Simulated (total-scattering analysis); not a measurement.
# Ripples in G(r) from a short Q range: amorphous Fe

The sample is amorphous Fe at 300 K, 800 atoms in a periodic box. The method: classical molecular dynamics, EAM Fe potential (Mendelev et al., Philos. Mag. 83, 3977 (2003)). The density is 7.72 g/cm³. All curves are averages over 8.0 ps. How it was made: 800 atoms placed at random at 7.03 g/cm³, melted at 2440 K for 8 ps, cooled at 50 K/ps. So fast a quench leaves no time for crystals.

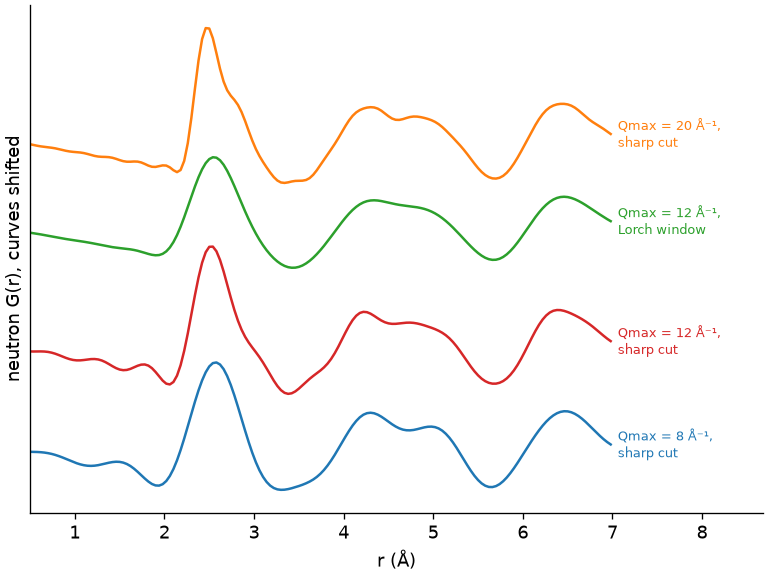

G(r) is the sine transform of Q(S(Q) − 1), and S(Q) is only known up to some Qmax. With a sharp cut and a larger Qmax narrow peaks get sharper: the one at 2.46 Å rises from 5.6 Å⁻² at 8 Å⁻¹ to 7.4 Å⁻² at 20 Å⁻¹. A sharp cut also leaves ripples where there are no pairs, well below the first peak at 2.48 Å. A Lorch window, which fades S(Q) − 1 out towards Qmax, takes most of them away and widens the peaks in return.

Values given without a source come from calculations.

Measured cost: 60 s on 1 thread of Arm Neoverse V1, shared host (LAMMPS, dynamics of 45989 steps in all, Fe, 800 atoms).
